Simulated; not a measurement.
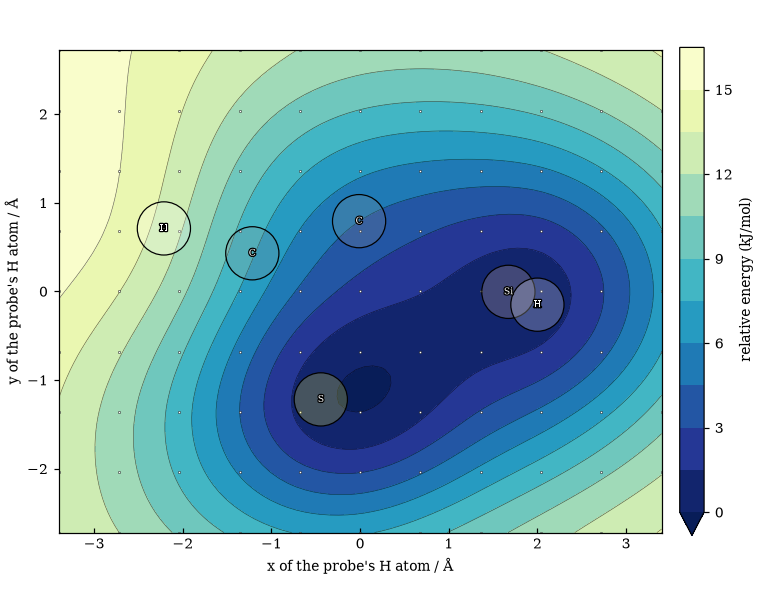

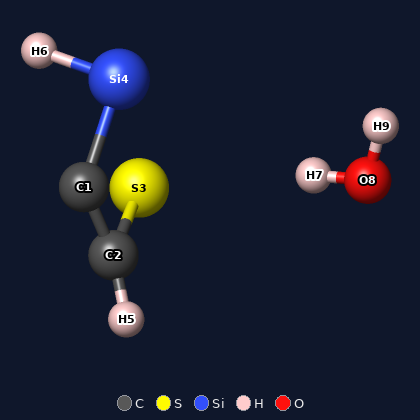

Energy landscape of C₂H₂SSi (SMILES C1=CS[SiH]=1) with the probe H2O. The probe is moved over a plane parallel to the molecule's main plane, 3.01 Å above it. The first coordinate is: x of the probe's H atom; the second: y of the probe's H atom. Nothing is relaxed (molecule and probe rigid, the probe upright with H nearest the plane). The grid has 11 × 9 points. Energies: kJ/mol, counted from the lowest grid point. Level of theory: RKS PBE-D4/def2-SVPD.

Drawn: filled contours, dots at the grid points, labelled circles for the molecule's atoms, projected on the plane. Between grid points the surface is interpolated. The second picture is the structure at the lowest point.

Summarise what can be read from the map.

Answer. The lowest grid point is at x of the probe's H atom = 0.00 Å, y of the probe's H atom = −1.36 Å. The highest grid point, x of the probe's H atom = −3.40 Å, y of the probe's H atom = 1.36 Å, lies 16.1 kJ/mol above the lowest. Fitted over the points near the minimum, the curvatures are about 0.046 and 0.085 eV/Å² along the soft and the stiff direction.

Grid values (kJ/mol):

```csv
"y of the probe's H atom ↓, x of the probe's H atom →",−3.40,−2.72,−2.04,−1.36,−0.68,0.00,0.68,1.36,2.04,2.72,3.40
2.72,16.0,15.2,14.2,13.0,12.0,11.3,11.2,11.4,12.0,12.8,13.6
2.04,16.1,15.1,13.6,11.7,10.0,9.0,8.6,8.7,9.3,10.5,12.0
1.36,16.1,15.0,12.9,10.2,7.8,6.3,5.6,5.4,5.8,7.3,9.7
0.68,15.9,14.6,12.1,8.8,5.9,4.2,3.2,2.4,2.4,4.2,7.4
0.00,15.1,13.5,10.9,7.4,4.3,2.4,1.6,0.8,0.7,2.9,6.5
−0.68,14.1,12.1,9.3,5.5,2.1,0.4,0.5,1.1,1.7,4.1,7.5
−1.36,13.4,11.2,8.2,4.5,1.2,0.0,1.2,3.1,4.8,7.0,9.7
−2.04,13.2,11.2,8.7,5.9,3.5,3.0,4.4,6.4,8.3,10.2,11.9
−2.72,13.5,12.0,10.3,8.6,7.4,7.3,8.4,9.8,11.3,12.5,13.6
```

The input of one point:

```yaml
crystal:
  periodic: [false, false, false]
  atoms:
    - { symbol: C, position_ang: [-0.011925, 0.792492, -0.198462] }
    - { symbol: C, position_ang: [-1.216346, 0.430001, 0.167314] }
    - { symbol: S, position_ang: [-0.443667, -1.217815, -0.070462] }
    - { symbol: Si, position_ang: [1.671938, -0.004678, 0.101611] }
    - { symbol: H, position_ang: [-2.213452, 0.710499, 0.511141] }
    - { symbol: H, position_ang: [1.99913, -0.149529, -1.396677] }
    - { symbol: H, position_ang: [0.0, -1.36, 3.01] }
    - { symbol: O, position_ang: [0.0, -1.36, 3.982107] }
    - { symbol: H, position_ang: [0.94142, -1.36, 4.22445] }
basis:
  gaussian: { orbitals: def2-SVPD }
hamiltonian:
  xc: pbe
  dispersion: d4
output:
  forces: true
```

Time for the 99 points that were run: 10 min on 1 thread of Arm Neoverse V2, on a shared host.
